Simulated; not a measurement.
The calculation's input:

```
crystal:
  periodic: [false, false, false]
  atoms:
    - {symbol: In, position_ang: [-0.010674, -0.006656, -2.456349]}
    - {symbol: C, position_ang: [-2.060858, -1.775832, 0.113479]}
    - {symbol: C, position_ang: [-0.927973, -0.799470, -0.023891]}
    - {symbol: C, position_ang: [0.473899, -1.129946, -0.029217]}
    - {symbol: C, position_ang: [1.050236, -2.510747, 0.100973]}
    - {symbol: C, position_ang: [1.221189, 0.101338, -0.036877]}
    - {symbol: C, position_ang: [2.712921, 0.228442, 0.083408]}
    - {symbol: C, position_ang: [0.280887, 1.192740, -0.035754]}
    - {symbol: C, position_ang: [0.627163, 2.649132, 0.086213]}
    - {symbol: C, position_ang: [-1.047398, 0.635846, -0.027316]}
    - {symbol: C, position_ang: [-2.327404, 1.410275, 0.105125]}
    - {symbol: H, position_ang: [-2.296336, -1.977343, 1.182750]}
    - {symbol: H, position_ang: [-1.826875, -2.754746, -0.350966]}
    - {symbol: H, position_ang: [-2.994065, -1.401090, -0.352855]}
    - {symbol: H, position_ang: [2.066363, -2.580847, -0.335996]}
    - {symbol: H, position_ang: [0.421116, -3.275838, -0.396999]}
    - {symbol: H, position_ang: [1.138334, -2.815248, 1.168096]}
    - {symbol: H, position_ang: [3.094301, 1.147592, -0.405053]}
    - {symbol: H, position_ang: [3.032550, 0.276509, 1.148658]}
    - {symbol: H, position_ang: [3.243132, -0.632769, -0.370217]}
    - {symbol: H, position_ang: [1.591698, 2.891476, -0.403514]}
    - {symbol: H, position_ang: [0.723755, 2.956362, 1.151823]}
    - {symbol: H, position_ang: [-0.147181, 3.301400, -0.364908]}
    - {symbol: H, position_ang: [-2.249512, 2.423095, -0.338242]}
    - {symbol: H, position_ang: [-2.609944, 1.548645, 1.172958]}
    - {symbol: H, position_ang: [-3.179306, 0.897670, -0.385338]}
basis:
  gaussian: {orbitals: def2-TZVP, fitting: {mean_field: def2-universal-jkfit}, initial_orbitals: start.molden}
hamiltonian: {xc: pbe0, dispersion: d4}
scf: {omitted_lower_state_checks: [starts]}
output: {forces: true, orbitals: {seedname: orbitals}}
```

Run with:

```sh
dft run in.yaml --threads 2 --pin off --events-out ev --progress --plain --max-ram 22528MiB --backend cuda --devices 0, --max-vram 18GiB
```

Geometry: PBE-D4/def2-SVP; core potentials replace the inner electrons of In; not at a stationary point (largest force 0.6 eV/Å).

Level of theory: RKS PBE0-D4/def2-TZVP.

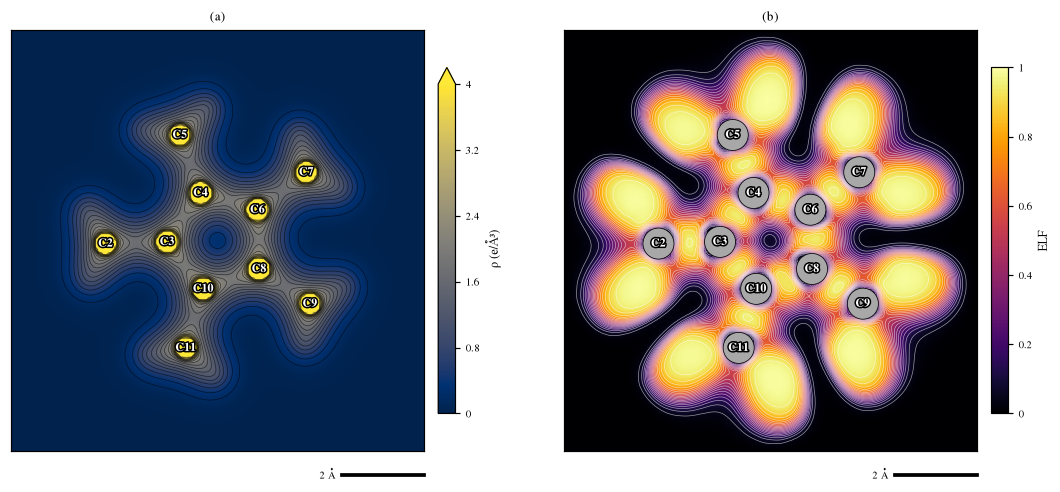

In···C10H15 (InCp*). (a) electron density; (b) ELF on the plane of atoms C4, C6 and C8. Grey discs cover the atomic cores in the ELF map.

Question: What do the fields say about this system?

Answer: The plane passes through C nuclei.
C–C (1.44 Å): ρ at the midpoint is about 1.9 e/Å³; the ELF peaks at about 0.95 between the atoms; a covalent bond.
C–C (1.50 Å): the density is about 1.7 e/Å³ at the midpoint; the ELF peaks at about 0.95 between the atoms; a shared electron pair.

Cost: the PBE0-D4/def2-TZVP single point behind this (26 atoms in its input) took 2.8 s on one NVIDIA H100 GPU, with 2 threads of AMD EPYC 7R13. The host and GPU were shared, so the time is rough. The program was a development build.
